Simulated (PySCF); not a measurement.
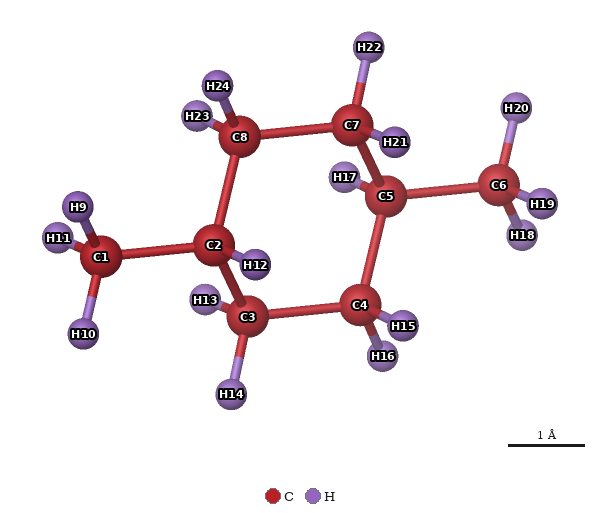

**Figure 1.** The input geometry (ball-and-stick view, seen at a tilt; atoms are numbered from 1 in the order of the input). Bond lengths as drawn: C–C 1.53 Å and C–H 1.09 to 1.10 Å.

## C$_{8}$H$_{16}$: single-point calculation

System: C$_{8}$H$_{16}$ (trans-1,4-Dimethylcyclohexane).
Method: MP2/def2-SVP, RHF (PySCF 2.14.0).

The geometry comes from this level: GFN2-xTB.

Input file (job.py):
```python
# trans-1,4-Dimethylcyclohexane
from pyscf import gto, scf, mp

system = gto.M(
    atom='''
C    2.309160   1.002950  -1.480170
C    0.936080   0.510010  -1.032740
C    1.013810  -0.923700  -0.507050
C   -0.356790  -1.417060  -0.053760
C   -0.935870  -0.509740   1.032200
C   -2.308260  -1.003100   1.481390
C   -1.014540   0.923680   0.506650
C    0.356000   1.416850   0.052790
H    2.244390   2.016670  -1.869650
H    2.712130   0.360370  -2.260020
H    3.004130   1.001890  -0.642710
H    0.260610   0.526440  -1.895990
H    1.708870  -0.958470   0.335590
H    1.403290  -1.582110  -1.286990
H   -1.037990  -1.431570  -0.908270
H   -0.274880  -2.438980   0.323820
H   -0.259470  -0.526230   1.894730
H   -2.243350  -2.018360   1.866540
H   -3.005840  -0.997800   0.646150
H   -2.708130  -0.363210   2.265070
H   -1.709790   0.958220  -0.335830
H   -1.404010   1.582310   1.286540
H    1.037150   1.432650   0.907280
H    0.273340   2.438290  -0.325580
''',
    verbose=4,
    basis='def2-svp',
    max_memory=39680,
    spin=0,
)

hf = scf.RHF(system)
hf.conv_tol = 1e-09
hf.kernel()

pt = mp.MP2(hf, frozen=8).run()
etot = pt.e_tot
print('Final energy', etot)
```

Machine: 4 threads of Arm Neoverse N1, 90 GiB of memory available, host not shared.

Run as:
```bash
OMP_NUM_THREADS=4 python job.py
```

The program's output:
```
PySCF version 2.14.0

[INPUT] num. atoms = 24
[INPUT] num. electrons = 64
[INPUT] charge = 0
[INPUT] spin (= nelec alpha-beta = 2S) = 0
[INPUT] symmetry False subgroup None
[INPUT] Mole.unit = angstrom
[INPUT] Symbol           X                Y                Z      unit          X                Y                Z       unit  Magmom
[INPUT]  1 C      2.309160000000   1.002950000000  -1.480170000000 AA    4.363679977801   1.895300816633  -2.797115917797 Bohr   0.0
[INPUT]  2 C      0.936080000000   0.510010000000  -1.032740000000 AA    1.768934830683   0.963779220789  -1.951595757883 Bohr   0.0
[INPUT]  3 C      1.013810000000  -0.923700000000  -0.507050000000 AA    1.915823242345  -1.745540021261  -0.958185631461 Bohr   0.0
[INPUT]  4 C     -0.356790000000  -1.417060000000  -0.053760000000 AA   -0.674235383984  -2.677855302076  -0.101591676457 Bohr   0.0
[INPUT]  5 C     -0.935870000000  -0.509740000000   1.032200000000 AA   -1.768537988197  -0.963268994736   1.950575305776 Bohr   0.0
[INPUT]  6 C     -2.308260000000  -1.003100000000   1.481390000000 AA   -4.361979224289  -1.895584275551   2.799421383669 Bohr   0.0
[INPUT]  7 C     -1.014540000000   0.923680000000   0.506650000000 AA   -1.917202742416   1.745502226738   0.957429741011 Bohr   0.0
[INPUT]  8 C      0.356000000000   1.416850000000   0.052790000000 AA    0.672742500345   2.677458459590   0.099758642116 Bohr   0.0
[INPUT]  9 H      2.244390000000   2.016670000000  -1.869650000000 AA    4.241282416713   3.810953983627  -3.533126448793 Bohr   0.0
[INPUT] 10 H      2.712130000000   0.360370000000  -2.260020000000 AA    5.125182914217   0.681000603510  -4.270818836040 Bohr   0.0
[INPUT] 11 H      3.004130000000   1.001890000000  -0.642710000000 AA    5.676982942590   1.893297706940  -1.214545877519 Bohr   0.0
[INPUT] 12 H      0.260610000000   0.526440000000  -1.895990000000 AA    0.492481525323   0.994827421016  -3.582901834914 Bohr   0.0
[INPUT] 13 H      1.708870000000  -0.958470000000   0.335590000000 AA    3.229296282485  -1.811245798612   0.634173190143 Bohr   0.0
[INPUT] 14 H      1.403290000000  -1.582110000000  -1.286990000000 AA    2.651833773341  -2.989754598936  -2.432058625054 Bohr   0.0
[INPUT] 15 H     -1.037990000000  -1.431570000000  -0.908270000000 AA   -1.961516820037  -2.705275228144  -1.716381547159 Bohr   0.0
[INPUT] 16 H     -0.274880000000  -2.438980000000   0.323820000000 AA   -0.519447917120  -4.609004223292   0.611931113657 Bohr   0.0
[INPUT] 17 H     -0.259470000000  -0.526230000000   1.894730000000 AA   -0.490327237541  -0.994430578530   3.580520779997 Bohr   0.0
[INPUT] 18 H     -2.243350000000  -2.018360000000   1.866540000000 AA   -4.239317101543  -3.814147620777   3.527249400546 Bohr   0.0
[INPUT] 19 H     -3.005840000000  -0.997800000000   0.646150000000 AA   -5.680214374263  -1.885568727091   1.221046535388 Bohr   0.0
[INPUT] 20 H     -2.708130000000  -0.363210000000   2.265070000000 AA   -5.117624009718  -0.686367425703   4.280361952969 Bohr   0.0
[INPUT] 21 H     -1.709790000000   0.958220000000  -0.335830000000 AA   -3.231034830520   1.810773367081  -0.634626724413 Bohr   0.0
[INPUT] 22 H     -1.404010000000   1.582310000000   1.286540000000 AA   -2.653194376151   2.990132544161   2.431208248298 Bohr   0.0
[INPUT] 23 H      1.037150000000   1.432650000000   0.907280000000 AA    1.959929450093   2.707316132358   1.714510718295 Bohr   0.0
[INPUT] 24 H      0.273340000000   2.438290000000  -0.325580000000 AA    0.516537738889   4.607700312266  -0.615257031636 Bohr   0.0

nuclear repulsion = 408.976765720874
number of shells = 96
number of NR pGTOs = 304
number of NR cGTOs = 192
basis = def2-svp
ecp = {}

******** <class 'pyscf.scf.hf.RHF'> ********
method = RHF
initial guess = minao
damping factor = 0
level_shift factor = 0
DIIS = <class 'pyscf.scf.diis.CDIIS'>
diis_start_cycle = 1
diis_space = 8
diis_damp = 0
SCF conv_tol = 1e-09
SCF conv_tol_grad = None
SCF max_cycles = 50
direct_scf = True
direct_scf_tol = 1e-13
Set gradient conv threshold to 3.16228e-05
Initial guess from minao.
init E= -313.794651574491
  HOMO = -0.293983964644658  LUMO = 0.116807181504379  gap/eV = 11.17820
cycle= 1 E= -311.969511766285  delta_E= 1.83  |g|= 0.475  |ddm|= 4.54
  HOMO = -0.430782284210241  LUMO = 0.167963543483276  gap/eV = 16.29270
cycle= 2 E= -312.050315075004  delta_E= -0.0808  |g|= 0.132  |ddm|= 0.646
  HOMO = -0.402478428658074  LUMO = 0.18011127810562  gap/eV = 15.85307
cycle= 3 E= -312.056053783695  delta_E= -0.00574  |g|= 0.0527  |ddm|= 0.261
  HOMO = -0.417765088609431  LUMO = 0.17713061270203  gap/eV = 16.18794
cycle= 4 E= -312.056823096566  delta_E= -0.000769  |g|= 0.00583  |ddm|= 0.0757
  HOMO = -0.417853191469602  LUMO = 0.177165924258658  gap/eV = 16.19129
cycle= 5 E= -312.056834275446  delta_E= -1.12e-05  |g|= 0.00137  |ddm|= 0.0112
  HOMO = -0.417884821599511  LUMO = 0.177204106600648  gap/eV = 16.19319
cycle= 6 E= -312.056834998004  delta_E= -7.23e-07  |g|= 0.000327  |ddm|= 0.00287
  HOMO = -0.417894938462971  LUMO = 0.177199133263704  gap/eV = 16.19333
cycle= 7 E= -312.056835037076  delta_E= -3.91e-08  |g|= 7.38e-05  |ddm|= 0.00069
  HOMO = -0.417904169460825  LUMO = 0.177196844704131  gap/eV = 16.19352
cycle= 8 E= -312.056835039732  delta_E= -2.66e-09  |g|= 2.06e-05  |ddm|= 0.000186
  HOMO = -0.417904024600849  LUMO = 0.177196761431769  gap/eV = 16.19352
cycle= 9 E= -312.056835039887  delta_E= -1.56e-10  |g|= 3.97e-06  |ddm|= 3.84e-05
  HOMO = -0.417904097919624  LUMO = 0.17719663603099  gap/eV = 16.19352
```

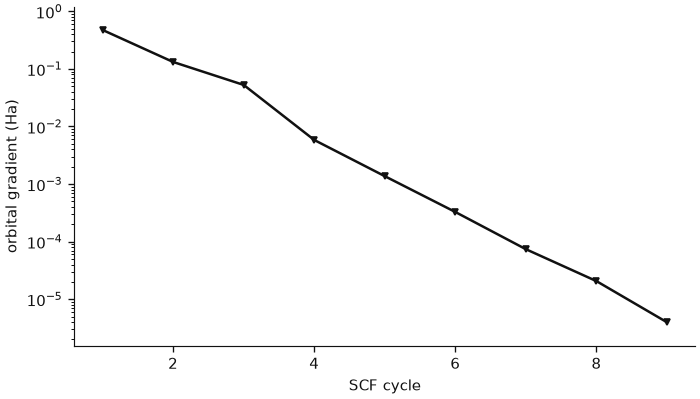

**Figure 2.** Convergence of the self-consistent field: orbital gradient against the SCF cycle. The residual falls at every step.

```
Extra cycle  E= -312.056835039894  delta_E= -6.82e-12  |g|= 1.63e-06  |ddm|= 7.4e-06
converged SCF energy = -312.056835039894

******** <class 'pyscf.mp.mp2.RMP2'> ********
nocc = 24, nmo = 184
frozen orbitals 8
E(RMP2) = -313.204375851989  E_corr = -1.14754081209521
E(SCS-RMP2) = -313.20341339759  E_corr = -1.14657835769543
E_corr(same-spin) = -0.265927634790939
E_corr(oppo-spin) = -0.881613177304267
Final energy -313.20437585198937
```

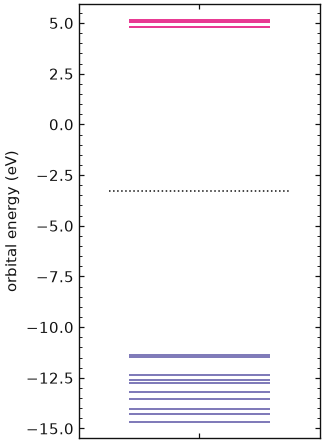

**Figure 3.** Orbital energies near the frontier (SCF reference); the dotted line parts filled from empty levels, and levels within 0.02 eV of each other stand side by side. Highest filled −11.37 eV, lowest empty 4.82 eV, 16.19 eV apart.

Results in brief:

| quantity | value |
| --- | --- |
| outcome | converged |
| total energy | −313.204376 hartree |
| SCF energy | −312.056835 hartree |
| correlation energy | −1.147541 hartree |
| basis functions | 192 |
| HOMO of the SCF reference | −11.37 eV |
| LUMO of the SCF reference | 4.82 eV |
| wall time | 10 s (CPU time 42 s) |
| peak memory | 2 GiB |
